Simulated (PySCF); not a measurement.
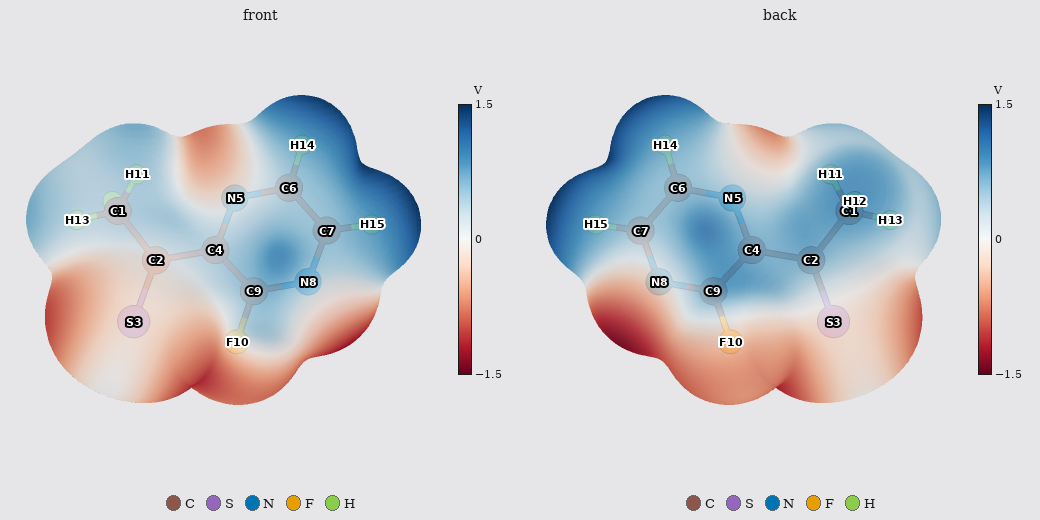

The picture shows: C6H5FN2S (SMILES CC(=S)c1nccnc1F). The electrostatic potential painted on the density surface at 0.002 e/bohr³, seen from the front and from behind; the colour scale runs from red (negative) to blue (positive).

Geometry: GFN2-xTB.

Computed with PBE0/pcSseg-1, SCF density, gas phase, non-relativistic in PySCF 2.14.0.

```xyz
15

C    -2.3971    0.5167   -0.2178
C    -1.4927   -0.5519    0.2808
S    -2.0484   -1.8835    1.0417
C    -0.0633   -0.3219    0.1051
N     0.3523    0.9454    0.0608
C     1.6446    1.2012   -0.0050
C     2.5844    0.1776    0.0078
N     2.1965   -1.0868   -0.0367
C     0.9098   -1.3348   -0.0155
F     0.5682   -2.6093   -0.1664
H    -2.0149    1.4890    0.0905
H    -2.4077    0.5065   -1.3088
H    -3.4079    0.3630    0.1486
H     1.9224    2.2442   -0.0483
H     3.6493    0.3527    0.0413
```

Q: Which sites attract a positive test charge, and which a negative one?

A: A positive charge is drawn to the negative regions and a negative charge to the positive ones. The most negative region (about −1.3 V, or −30 kcal/mol for a unit charge) lies over N8, the most positive (about +1.5 V, or +35 kcal/mol for a unit charge) over C6, C7, H14 and H15. N8 is a likely acceptor of a hydrogen bond.

Q: How polar is the molecule by this calculation?

A: Its dipole moment is 3.76 D.

Timing: the PBE0/pcSseg-1 NMR shielding run behind this (15 atoms in its input) took 38 s of wall time on one thread of Arm Neoverse V2, with a peak memory of 0.92 GiB. The host was shared with other jobs.
